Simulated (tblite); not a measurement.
**Run report: C₇H₉FOSi, frequency calculation**

The run: frequency calculation of C₇H₉FOSi. Method and program: GFN2-xTB harmonic vibrations, gas phase (tblite 0.8.0).

It belongs to a series of runs on one base structure; here: H on C replaced by CH2F.

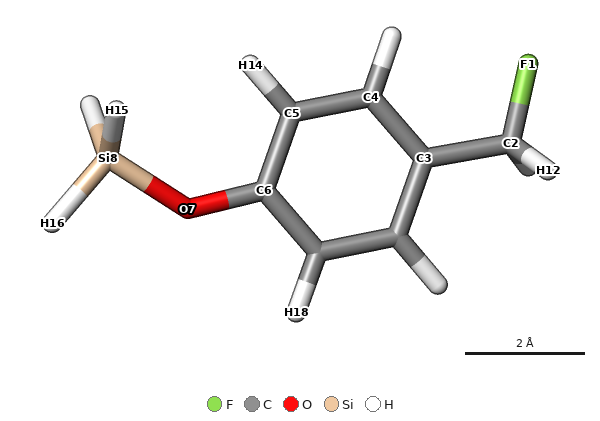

*The input geometry (stick view, seen at a tilt; atoms are numbered from 1 in the order of the input).*

**Results in brief**

| quantity | value |
| --- | --- |
| outcome | converged |
| total energy | −820.6748 eV |
| zero-point energy | 84.9970 kcal/mol |
| hardware | 1 CPU thread, shared host |
| wall time | 1.4 s |
| peak memory | 0.18 GiB |

**The input**
```
{"job": {"kind": "ir", "xc": "GFN2-xTB", "basis": "xTB"}, "charge": 0, "multiplicity": 1}
F      3.406859     1.901141    -0.217743
C      3.204845     0.574480     0.062951
C      1.745926     0.208592     0.060395
C      0.759462     1.146486    -0.202960
C     -0.575367     0.784413    -0.200535
C     -0.944169    -0.527075     0.066606
O     -2.226805    -0.935332     0.081999
Si    -3.657808    -0.200710    -0.160495
C      0.046180    -1.471782     0.331866
C      1.375793    -1.104768     0.328140
H      3.753062     0.005980    -0.698791
H      3.654085     0.390368     1.046984
H      1.037166     2.168323    -0.412026
H     -1.341338     1.516468    -0.406301
H     -3.865766     0.872514     0.813923
H     -4.532328    -1.343326     0.044006
H     -3.736740     0.356667    -1.512378
H     -0.248660    -2.488784     0.538419
H      2.135799    -1.844405     0.534628
```

The first line tells a small driver script what to run in tblite; the rest is the geometry in Å.

Launch command:
```bash
OMP_NUM_THREADS=1 python <driver script> task.json out
```

**Log**
```
mode    cm-1     km/mol
  1      14.3      8.57
  2      50.2      2.47
  3     105.5      1.24
  4     106.8      0.01
  5     154.5      0.11
  6     200.6      4.02
  7     303.9      2.04
  8     324.6      2.52
  9     376.9      0.03
 10     429.4      0.31
 11     484.3      2.03
 12     488.8      2.27
 13     601.4     28.14
 14     601.5     55.52
 15     626.5     63.69
 16     659.4      3.14
 17     706.0     41.34
 18     756.8    188.96
 19     802.5     59.92
 20     804.9    262.10
 21     817.3    112.01
 22     829.9    299.29
 23     867.3      0.13
 24     907.2      0.10
 25     922.0      0.29
 26     953.3    133.60
 27     966.8      0.20
 28    1021.8     65.02
 29    1055.2     64.64
 30    1131.1      0.09
 31    1187.1     25.32
 32    1209.2      5.20
 33    1212.4     62.05
 34    1266.3      3.20
 35    1287.9    144.88
 36    1310.6    196.15
 37    1335.3     13.55
 38    1415.7      0.92
 39    1430.2      3.18
 40    1489.6    169.28
 41    1577.9     10.37
 42    1608.6     40.08
 43    2234.3    408.78
 44    2260.3    172.11
 45    2351.8    253.68
 46    2908.3     27.14
 47    2923.6     27.94
 48    3078.9     27.83
 49    3090.3     26.78
 50    3102.6     22.86
 51    3104.8     15.08
```

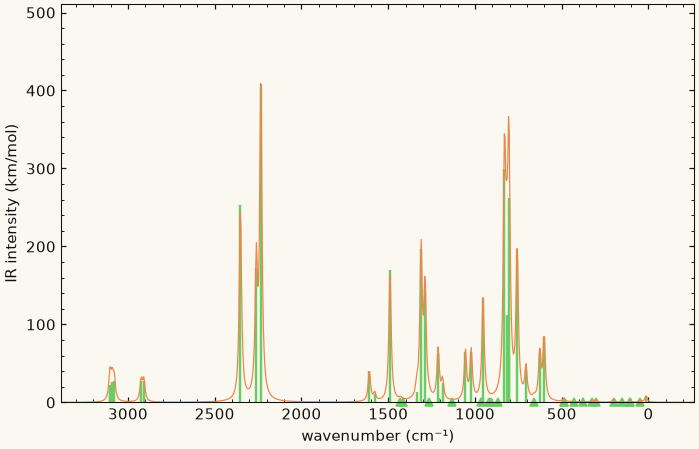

*Harmonic infrared spectrum, unscaled: sticks (degenerate modes added up, dark ones marked on the axis) with a Lorentzian envelope of 16 cm⁻¹ full width, scaled to the tallest stick.*

51 modes from 14 to 3105 cm⁻¹, none imaginary. The strongest line is at 2234 cm⁻¹ (409 km/mol).

Hardware: one thread of Intel Xeon at 2.7 GHz. The machine was shared with other jobs.
